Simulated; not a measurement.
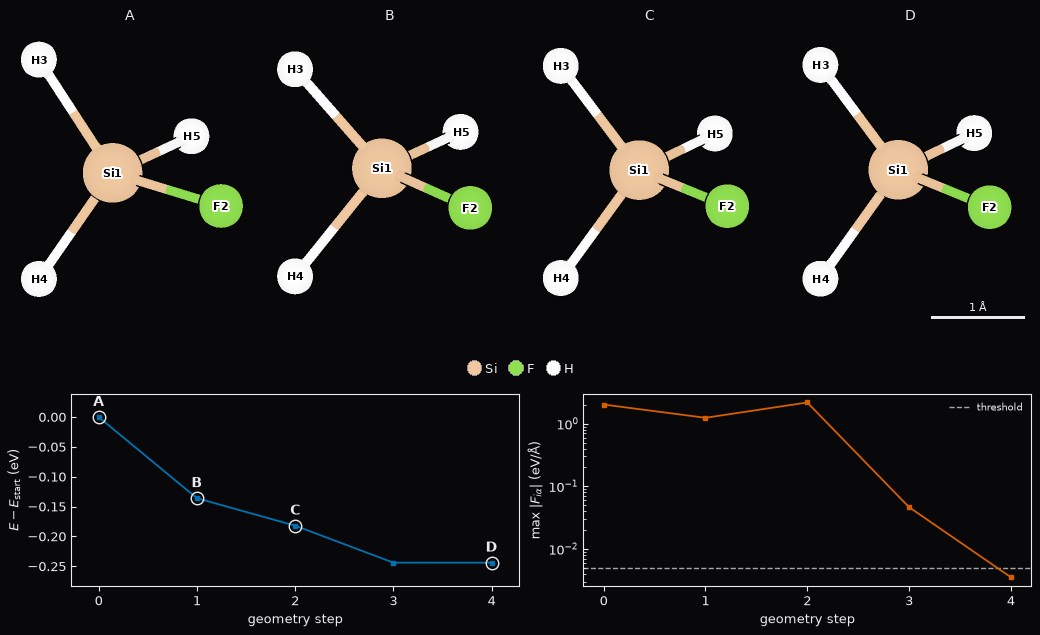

Frames of a relaxation of SiH$_{3}$F, marked on the history of the run. The picture is a ball-and-stick view, seen at a tilt.

Level of theory: RKS PBE0-D4/def2-TZVP. Set-up: force threshold 0.005 eV/Å; at most 200 steps.

Describe the path.

Answer. The largest move after the best rigid fit is that of F2, 0.13 Å. By element the largest moves are F 0.13 Å, Si 0.12 Å, H 0.11 Å. Near-neighbour distances that change, for instance: Si1–F2 1.618 → 1.600 Å, Si1–H5 1.499 → 1.482 Å, Si1–H3 1.487 → 1.482 Å. Bond angles that change, for instance: F2–Si1–H5 99.0° → 108.3°, F2–Si1–H3 116.4° → 108.3°, H3–Si1–H5 103.7° → 110.6°. After 4 geometry steps the energy has fallen by 0.244 eV. The largest force component goes from 2 to 0.0035 eV/Å. From step 0 to 1: Si1 moves most (0.18 Å), energy −0.136 eV. From step 1 to 2: H5 moves most (0.08 Å), energy −0.046 eV. From step 2 to 4: F2 moves most (0.04 Å), energy −0.062 eV.

```
step  E − E(0), eV  largest force component, eV/Å
   0        0.0000                         2.0237
   1       -0.1359                         1.2428
   2       -0.1819                         2.1820
   3       -0.2438                         0.0464
   4       -0.2439                         0.0035
```

Time and hardware: the PBE0-D4/def2-TZVP relaxation behind this (5 atoms in its input) took 2 s (wall time) on 4 threads of Arm Neoverse V2. Launch command: `dft run in.yaml --threads 4 --pin off --events-out ev --progress --plain --max-ram 9574MiB`. The host was shared, so the time is rough. The program was a development build.
